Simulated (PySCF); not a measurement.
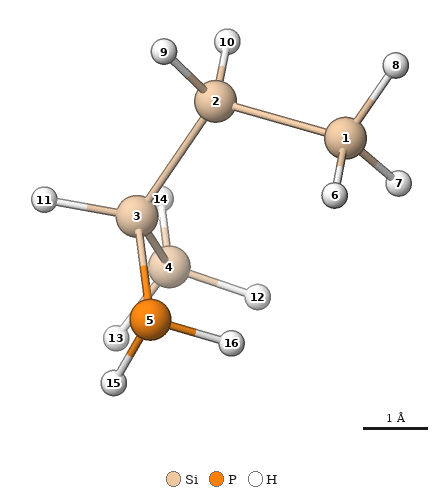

Fig. 1: The structure (ball-and-stick view, seen at a tilt; atoms are numbered from 1 in the order of the input).

**Run report: Si4PH11, NMR shielding calculation**

The run: NMR shielding calculation of Si4PH11. Method and program: GIAO OPBE/cc-pVDZ NMR shielding, non-relativistic, gas phase (PySCF 2.14.0).

The geometry comes from this level: GFN2-xTB. Figures and captions count atoms from 1; the log counts them from 0 in places.

Input file:
```
{"job": {"kind": "nmr", "xc": "OPBE", "basis": "cc-pVDZ", "pop": true}, "charge": 0, "multiplicity": 1}
Si    -2.768115    -0.234001    -0.219823
Si    -1.110685    -0.158776     1.400848
Si     0.997414     0.495252     0.612840
Si     2.367546    -1.114836    -0.385875
P      0.581349     2.211904    -0.788443
H     -2.991269     1.080488    -0.823057
H     -2.379969    -1.139075    -1.307906
H     -4.064009    -0.705084     0.270813
H     -1.527462     0.685408     2.531604
H     -0.924554    -1.479684     2.026670
H      1.769697     1.188123     1.667504
H      1.717831    -1.680546    -1.574049
H      3.673931    -0.620560    -0.833447
H      2.619922    -2.223053     0.536342
H      1.862974     2.290377    -1.289521
H      0.167801     1.413007    -1.835911
```

The first line tells a small driver script what to run in PySCF; the rest is the geometry in Å.

Hardware: 1 CPU thread, shared host.

Launch command:
```bash
OMP_NUM_THREADS=1 python <driver script> task.json out
```

The program's output:
```
coarse grid: 14944 points
cycle   1  E = -1505.6809523305  dE = -1.223e-01  |g| = 1.844e-01  |ddm| = 7.138e+00
cycle   2  E = -1505.6843293823  dE = -3.377e-03  |g| = 1.681e-01  |ddm| = 1.223e+00
cycle   3  E = -1505.6939023844  dE = -9.573e-03  |g| = 6.420e-02  |ddm| = 5.693e-01
cycle   4  E = -1505.6956477859  dE = -1.745e-03  |g| = 1.431e-02  |ddm| = 2.042e-01
cycle   5  E = -1505.6957346909  dE = -8.690e-05  |g| = 3.057e-03  |ddm| = 4.250e-02
cycle   6  E = -1505.6957384691  dE = -3.778e-06  |g| = 8.256e-04  |ddm| = 1.033e-02
final grid: 118728 points
cycle   7  E = -1505.7346433958  dE = -5.387e-05  |g| = 7.480e-03  |ddm| = 1.153e-01
cycle   8  E = -1505.7346227155  dE =  2.068e-05  |g| = 1.017e-02  |ddm| = 4.969e-02
cycle   9  E = -1505.7346629897  dE = -4.027e-05  |g| = 1.470e-03  |ddm| = 2.964e-02
cycle  10  E = -1505.7346640079  dE = -1.018e-06  |g| = 2.665e-04  |ddm| = 4.445e-03
cycle  11  E = -1505.7346640342  dE = -2.631e-08  |g| = 9.364e-05  |ddm| = 8.618e-04
cycle  12  E = -1505.7346640380  dE = -3.783e-09  |g| = 2.116e-05  |ddm| = 2.550e-04
cycle  13  E = -1505.7346640382  dE = -1.894e-10  |g| = 4.295e-06  |ddm| = 6.387e-05
```

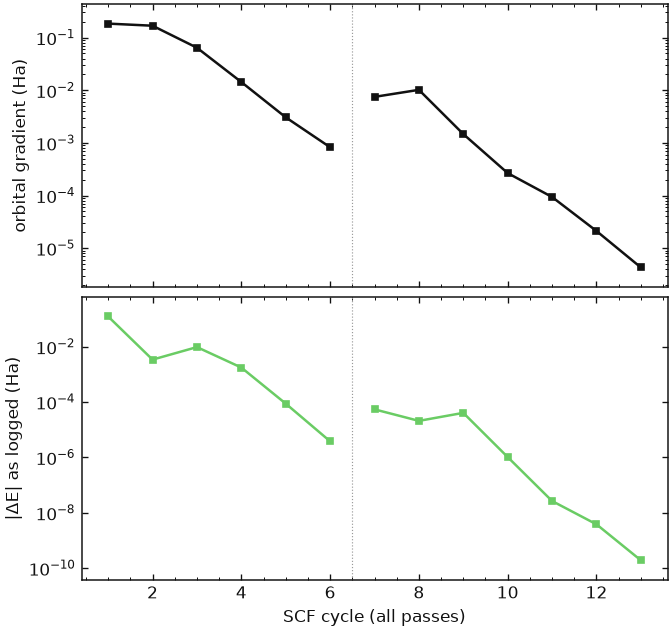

Fig. 2: Convergence of the self-consistent field: orbital gradient and size of the energy change against the SCF cycle. The dotted line marks the change from a coarse to the final integration grid. The first 6 cycles use a coarse grid, the final grid takes over at cycle 7, and the field converges after 13 cycles in all.

```
converged SCF energy = -1505.7346640382

GIAO shielding tensors (ppm)
atom      isotropic    diamagn.    paramagn.     s11        s22        s33       span
  0 Si     506.116     882.831    -376.715    498.379    505.275    514.694     16.315
  1 Si     509.868     883.928    -374.060    494.052    508.132    527.421     33.369
  2 Si     492.670     884.790    -392.120    472.891    500.762    504.357     31.466
  3 Si     494.871     883.270    -388.399    475.426    488.824    520.363     44.938
  4 P      650.087     969.578    -319.491    585.278    635.004    729.977    144.699
  5 H       28.172      29.953      -1.781     24.021     27.555     32.938      8.917
  6 H       28.227      30.531      -2.304     24.467     26.920     33.294      8.827
  7 H       28.095      28.665      -0.570     24.514     25.085     34.685     10.172
  8 H       27.910      29.500      -1.589     24.007     25.446     34.278     10.271
  9 H       28.028      30.148      -2.120     23.977     26.009     34.098     10.121
 10 H       27.416      29.992      -2.576     24.307     24.667     33.273      8.966
 11 H       28.119      30.756      -2.637     24.772     26.695     32.890      8.119
 12 H       27.996      29.581      -1.585     24.498     25.675     33.814      9.316
 13 H       27.940      29.814      -1.874     23.949     25.692     34.180     10.231
 14 H       30.678      31.127      -0.449     25.062     27.787     39.186     14.123
 15 H       30.985      32.835      -1.850     26.185     29.153     37.617     11.432
```

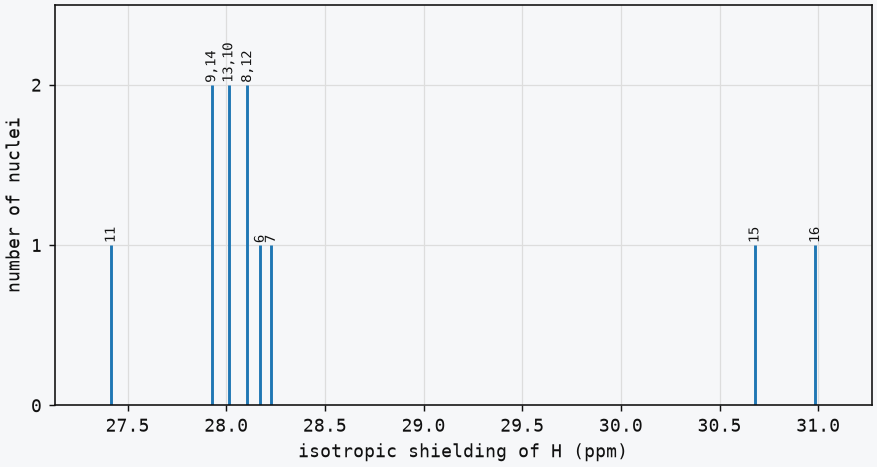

Fig. 3: Isotropic shieldings of the hydrogen nuclei in this fixed geometry, labelled by atom number; shielding grows to the right, so chemical shift grows to the left. The least shielded is H11 (27.4 ppm), the most shielded H16 (31.0 ppm).

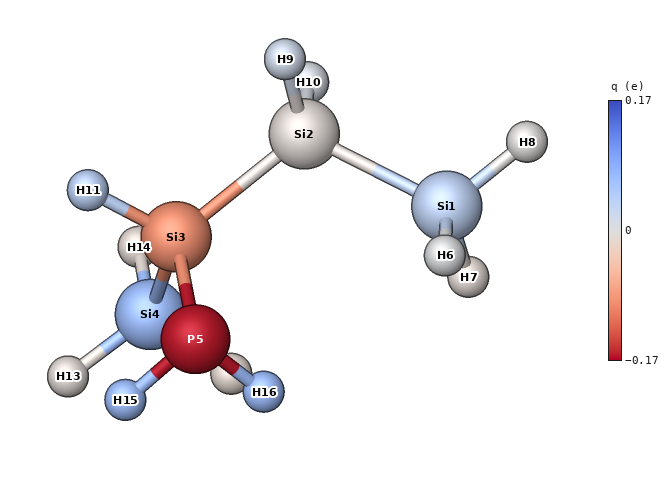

Fig. 4: Mulliken charges, as the colour of each atom (ball-and-stick view, seen at a tilt; atoms are numbered from 1 in the order of the input; Mulliken charges depend strongly on the basis). By element: Si −0.09 to +0.07, P −0.16 and H −0.01 to +0.07 e.

Results in brief:

| quantity | value |
| --- | --- |
| outcome | converged |
| total energy | −1505.734664 hartree |
| HOMO | −6.19 eV |
| LUMO | −1.35 eV |
| dipole moment | 0.62 D |
| isotropic shielding, Si | 492.7 to 509.9 ppm |
| isotropic shielding, P | 650.1 ppm |
| isotropic shielding, H | 27.4 to 31.0 ppm |
| wall time | 36 s |
| peak memory | 0.69 GiB |

Notes:

Settings chosen away from the usual ones: OPBE/cc-pVDZ.

Hardware used: one thread of Intel Xeon Platinum 8488C. The machine was shared with other jobs.
